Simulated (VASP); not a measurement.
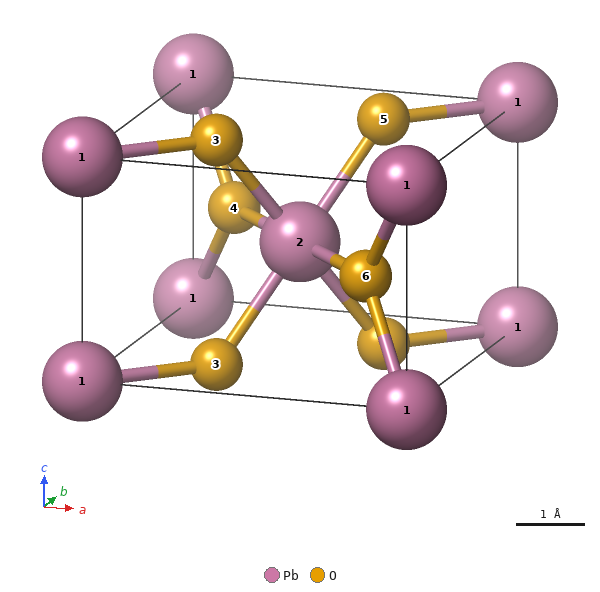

*The structure as given in the input (ball-and-stick view of the cell of the calculation, seen slightly off an axis; atoms are numbered from 1 in the order of the input).*

Near neighbours in the crystal (not all of them lie inside the picture): Pb has 6 O at 2.21 Å; O has 3 Pb at 2.21 Å.

**Geometry relaxation, with input and output: PbO₂ (part 1 of 2)**

- system: PbO₂ (P4₂/mnm, 6 atoms in the cell)
- method: Kohn-Sham DFT of a periodic cell, PBE, VASP PAW PBE potentials, recommended, no spin polarisation (VASP 6.6.1)

The structure was built on a prototype by a generator; it need not be a known phase.

**INCAR**
```
PREC = Accurate
ENCUT = 600
EDIFF = 1E-7
ISMEAR = -1
SIGMA = 0.02
LREAL = F
LASPH = T
NELM = 100
ALGO = Normal
ISIF = 3
LWAVE = F
LCHARG = F
GGA = PE
IBRION = 2
NSW = 80
EDIFFG = -0.02
```

**KPOINTS**
```
Automatic mesh
0
Gamma
  4 4 6
```

**POSCAR**
```
PbO2
1.0
    5.0802921187      0.0000000000      0.0000000000
    0.0000000000      5.0802921187      0.0000000000
    0.0000000000      0.0000000000      3.4417163168
Pb O
2 4
Direct
    0.0000000000      0.0000000000      0.0000000000
    0.5000000000      0.5000000000      0.5000000000
    0.3080166461      0.3080166461      0.0000000000
    0.1919833539      0.8080166461      0.5000000000
    0.6919833539      0.6919833539      0.0000000000
    0.8080166461      0.1919833539      0.5000000000
```

Launch command:
```bash
cat potpaw_PBE.64/Pb_d/POTCAR potpaw_PBE.64/O/POTCAR > POTCAR
mpirun -np 1 vasp_std > vasp.out
```

**OSZICAR**
```
N       E                     dE             d eps       ncg     rms          rms(c)
DAV:   1     0.720196315270E+03    0.72020E+03   -0.28528E+04  1488   0.221E+03
DAV:   2     0.680951290682E+02   -0.65210E+03   -0.62973E+03  1607   0.578E+02
DAV:   3    -0.330546341454E+02   -0.10115E+03   -0.98928E+02  1930   0.241E+02
DAV:   4    -0.373318649752E+02   -0.42772E+01   -0.42579E+01  1752   0.530E+01
DAV:   5    -0.375086663730E+02   -0.17680E+00   -0.17675E+00  2048   0.105E+01    0.139E+01
DAV:   6    -0.319197901141E+02    0.55889E+01   -0.26337E+01  2317   0.556E+01    0.472E+00
DAV:   7    -0.319142982219E+02    0.54919E-02   -0.17568E+00  1865   0.109E+01    0.277E+00
DAV:   8    -0.319089145361E+02    0.53837E-02   -0.48959E-01  2307   0.643E+00    0.120E+00
DAV:   9    -0.318796530024E+02    0.29262E-01   -0.12290E-01  2483   0.418E+00    0.139E-01
DAV:  10    -0.318814670430E+02   -0.18140E-02   -0.11124E-02  1614   0.629E-01    0.106E-01
DAV:  11    -0.318814330192E+02    0.34024E-04   -0.31715E-04  2377   0.199E-01    0.466E-02
DAV:  12    -0.318814118253E+02    0.21194E-04   -0.89032E-05  1987   0.621E-02    0.106E-02
DAV:  13    -0.318814122012E+02   -0.37591E-06   -0.59914E-06  2203   0.221E-02    0.304E-03
DAV:  14    -0.318814119096E+02    0.29160E-06   -0.17810E-06  2074   0.194E-02    0.210E-03
DAV:  15    -0.318814120098E+02   -0.10023E-06   -0.26681E-07  1436   0.449E-03    0.828E-04
DAV:  16    -0.318814122482E+02   -0.23839E-06   -0.75072E-08   982   0.219E-03    0.141E-04
DAV:  17    -0.318814122695E+02   -0.21302E-07   -0.21710E-08  1003   0.187E-03
   1 F= -.31881412E+02 E0= -.31881351E+02  d E =-.318814E+02
       N       E                     dE             d eps       ncg     rms          rms(c)
DAV:   1    -0.318822380088E+02   -0.82576E-03   -0.39689E-02  1862   0.269E+00    0.177E-01
DAV:   2    -0.318816024480E+02    0.63556E-03   -0.22368E-03  2241   0.584E-01    0.665E-02
DAV:   3    -0.318814625702E+02    0.13988E-03   -0.36695E-04  2036   0.381E-01    0.159E-02
DAV:   4    -0.318814549090E+02    0.76612E-05   -0.49136E-05  2365   0.921E-02    0.562E-03
DAV:   5    -0.318814526292E+02    0.22798E-05   -0.65820E-06  2269   0.348E-02    0.232E-03
DAV:   6    -0.318814522099E+02    0.41923E-06   -0.63834E-07  1747   0.124E-02    0.720E-04
DAV:   7    -0.318814522354E+02   -0.25459E-07   -0.11044E-07   899   0.772E-03
   2 F= -.31881452E+02 E0= -.31881391E+02  d E =-.399659E-04
```

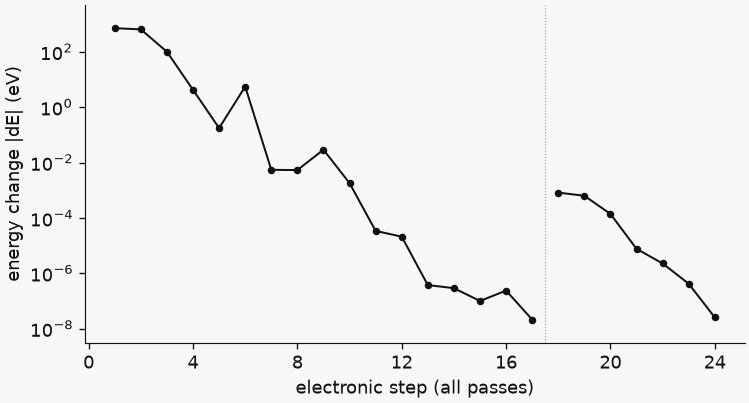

*Convergence of the self-consistent field: energy change |dE| against the electronic step. Each stretch between dotted lines is the SCF of one geometry step of a relaxation.*

The 2 ionic steps take 7 to 17 electronic steps each. The density is held fixed in the first few steps, and dE rises again when its update begins.

**Parts of OUTCAR**
```
PREC = Accurate
   ENCUT = 600
   EDIFF = 1E-7
   ISMEAR = -1
   LREAL = F
   LASPH = T
   NELM = 100
   ISIF = 3
   GGA = PE
   IBRION = 2
   NSW = 80
   EDIFFG = -0.02

 ion  position               nearest neighbor table
   1  0.000  0.000  0.000-   4 2.21   6 2.21   4 2.21   6 2.21   5 2.21   3 2.21   2 3.98   2 3.98
                             2 3.98   2 3.98   2 3.98   2 3.98   2 3.98   2 3.98
   2  0.500  0.500  0.500-   3 2.21   5 2.21   3 2.21   5 2.21   4 2.21   6 2.21   1 3.98   1 3.98
                             1 3.98   1 3.98   1 3.98   1 3.98   1 3.98   1 3.98
   3  0.308  0.308  0.000-   2 2.21   2 2.21   1 2.21
   4  0.192  0.808  0.500-   1 2.21   1 2.21   2 2.21
   5  0.692  0.692  0.000-   2 2.21   2 2.21   1 2.21
   6  0.808  0.192  0.500-   1 2.21   1 2.21   2 2.21

  LATTYP: Found a simple tetragonal cell.
 ALAT       =     5.0802921187
 C/A-ratio  =     0.6774642553

  Lattice vectors:

 A1 = (   5.0802921187,   0.0000000000,   0.0000000000)
 A2 = (   0.0000000000,   5.0802921187,   0.0000000000)
 A3 = (   0.0000000000,   0.0000000000,   3.4417163168)

Analysis of symmetry for initial positions (statically):
=====================================================================
 Subroutine PRICEL returns:
 Original cell was already a primitive cell.

 Routine SETGRP: Setting up the symmetry group for a
 simple tetragonal supercell.

 Subroutine GETGRP returns: Found 16 space group operations
 (whereof  8 operations were pure point group operations)
 out of a pool of 16 trial point group operations.

The static configuration has the point symmetry D_2h.
 The point group associated with its full space group is D_4h.

Analysis of symmetry for dynamics (positions and initial velocities):
=====================================================================
 Subroutine PRICEL returns:
 Original cell was already a primitive cell.

 Routine SETGRP: Setting up the symmetry group for a
 simple tetragonal supercell.

 Subroutine GETGRP returns: Found 16 space group operations
 (whereof  8 operations were pure point group operations)
 out of a pool of 16 trial point group operations.

The dynamic configuration has the point symmetry D_2h.
 The point group associated with its full space group is D_4h.

 Subroutine INISYM returns: Found 16 space group operations
 (whereof  8 operations are pure point group operations),
 and found     1 'primitive' translations

----------------------------------------------------------------------------------------

                                     Primitive cell

  volume of cell :      88.8285

  direct lattice vectors                    reciprocal lattice vectors
     5.080292119  0.000000000  0.000000000     0.196839075  0.000000000  0.000000000
     0.000000000  5.080292119  0.000000000     0.000000000  0.196839075  0.000000000
     0.000000000  0.000000000  3.441716317     0.000000000  0.000000000  0.290552709

  length of vectors
     5.080292119  5.080292119  3.441716317     0.196839075  0.196839075  0.290552709

  position of ions in fractional coordinates (direct lattice)
     0.000000000  0.000000000  0.000000000
     0.500000000  0.500000000  0.500000000
     0.308016646  0.308016646  0.000000000
     0.191983354  0.808016646  0.500000000
     0.691983354  0.691983354  0.000000000
     0.808016646  0.191983354  0.500000000

  ion indices of the primitive-cell ions
   primitive index   ion index
                 1           1
                 2           2
                 3           3
                 4           4
                 5           5
                 6           6

----------------------------------------------------------------------------------------

 KPOINTS: Automatic mesh

Automatic generation of k-mesh.
 Grid dimensions read from file:
 generate k-points for:    4    4    6

 Generating k-lattice:

  Cartesian coordinates                     Fractional coordinates (reciprocal lattice)
     0.049209769  0.000000000  0.000000000     0.250000000  0.000000000  0.000000000
     0.000000000  0.049209769  0.000000000     0.000000000  0.250000000  0.000000000
     0.000000000  0.000000000  0.048425452     0.000000000  0.000000000  0.166666667

  Length of vectors
     0.049209769  0.049209769  0.048425452

  Shift w.r.t. Gamma in fractional coordinates (k-lattice)
     0.000000000  0.000000000  0.000000000

 Subroutine IBZKPT returns following result:
 ===========================================

 Found     24 irreducible k-points:

 Following reciprocal coordinates:
            Coordinates               Weight
  0.000000  0.000000  0.000000      1.000000
  0.250000  0.000000  0.000000      4.000000
  0.500000  0.000000  0.000000      2.000000
  0.250000  0.250000  0.000000      4.000000
  0.500000  0.250000  0.000000      4.000000
  0.500000  0.500000  0.000000      1.000000
  0.000000  0.000000  0.166667      2.000000
  0.250000  0.000000  0.166667      8.000000
  0.500000  0.000000  0.166667      4.000000
  0.250000  0.250000  0.166667      8.000000
  0.500000  0.250000  0.166667      8.000000
  0.500000  0.500000  0.166667      2.000000
  0.000000  0.000000  0.333333      2.000000
  0.250000  0.000000  0.333333      8.000000
  0.500000  0.000000  0.333333      4.000000
  0.250000  0.250000  0.333333      8.000000
  0.500000  0.250000  0.333333      8.000000
  0.500000  0.500000  0.333333      2.000000
  0.000000  0.000000  0.500000      1.000000
  0.250000  0.000000  0.500000      4.000000
  0.500000  0.000000  0.500000      2.000000
  0.250000  0.250000  0.500000      4.000000
  0.500000  0.250000  0.500000      4.000000
  0.500000  0.500000  0.500000      1.000000
   k-points           NKPTS =     24   k-points in BZ     NKDIM =     24   number of bands    NBANDS=     31
   number of dos      NEDOS =    301   number of ions     NIONS =      6
   total plane-waves  NPLWV =  49392
   dimension x,y,z NGX =    42 NGY =   42 NGZ =   28
   dimension x,y,z NGXF=    84 NGYF=   84 NGZF=   56
   ions per type =               2   4
   NGX,Y,Z   is equivalent  to a cutoff of  13.74, 13.74, 13.52 a.u.
   NGXF,Y,Z  is equivalent  to a cutoff of  27.49, 27.49, 27.05 a.u.
 SYSTEM =  unknown system
   PREC   = accura    normal or accurate (medium, high low for compatibility)
   ISTART =      0    job   : 0-new  1-cont  2-samecut
   ICHARG =      2    charge: 1-file 2-atom 10-const
   ISPIN  =      1    spin polarized calculation?
   LNONCOLLINEAR =      F non collinear calculations
   LSORBIT =      F    spin-orbit coupling
   LASPH  =      T    aspherical Exc in radial PAW
   ENCUT  =  600.0 eV  44.10 Ry    6.64 a.u.  10.15 10.15  6.87*2*pi/ulx,y,z
   NELM   =    100;   NELMIN=  2; NELMDL= -5     # of ELM steps
   EDIFF  = 0.1E-06   stopping-criterion for ELM
   LREAL  =      F    real-space projection
   EDIFFG = -.2E-01   stopping-criterion for IOM
   NSW    =     80    number of steps for IOM
   IBRION =      2    ionic relax: 0-MD 1-quasi-New 2-CG
   NFREE  =      1    steps in history (QN), initial steepest desc. (CG)
   ISIF   =      3    stress and relaxation
   ISYM   =      2    0-nonsym 1-usesym 2-fastsym
   POTIM  = 0.5000    time-step for ionic-motion
   TEBEG  =    0.0;   TEEND  =   0.0 temperature during run
   PSTRESS=    0.0 pullay stress
   NELECT =      52.0000    total number of electrons
   NUPDOWN=      -1.0000    fix difference up-down
   EMIN   =  10.00;   EMAX   =-10.00  energy-range for DOS
   EFERMI =   0.00;   METHOD = LEGACY
   ISMEAR =    -1;   SIGMA  =   0.02  broadening in eV -4-tet -1-fermi 0-gaus
   EFERMI_NEDOS =   21; number of points for ismear=-14 and -15
   IALGO  =     38    algorithm
   IMIX   =      4    mixing-type and parameters
     AMIX     =   0.40;   BMIX     =  1.00
     AMIX_MAG =   1.60;   BMIX_MAG =  1.00
  volume/ion in A,a.u.               =      14.80        99.91
  Fermi-wavevector in a.u.,A,eV,Ry     =   1.369489  2.587958 25.517719  1.875499
  Thomas-Fermi vector in A             =   2.495360
   LORBIT       =      0    0 simple, 1 ext, 2 COOP (PROOUT), +10 PAW based schemes
   GGA     = PE    functional components
   LHFCALC =     F    Hartree Fock is set to
   AEXX    =    0.0000 exact exchange contribution
   IVDW    =     0    specifies the selected vdW correction
   LEPSILON=     F    determine dielectric tensor
   LRPA    =     F    only Hartree local field effects (RPA)
 conjugate gradient relaxation of ions
 non-spin polarized calculation
  energy-cutoff  :      600.00
  volume of cell :       88.83
 maximum number of plane-waves:      2998
 NGX is ok and might be reduce to    42
   NGX = 21   NGY = 21   NGZ = 13

--------------------------------------- Ionic step        1  -------------------------------------------

 number of electron      51.9999979 magnetization

 Free energy of the ion-electron system (eV)
  ---------------------------------------------------
  ext. energy  EPLUGINS =         0.00000000
  ---------------------------------------------------
  free energy    TOTEN  =       -31.88141227 eV

  energy without entropy =      -31.88129015  energy(sigma->0) =      -31.88135121

------------------------ aborting loop because EDIFF is reached ----------------------------------------
```

Run time: the PBE cell relaxation behind this (6 atoms in its input) took 68 s (wall time) on one MPI rank of Intel Xeon 6975P-C (Granite Rapids). The host was shared, so the time is rough.
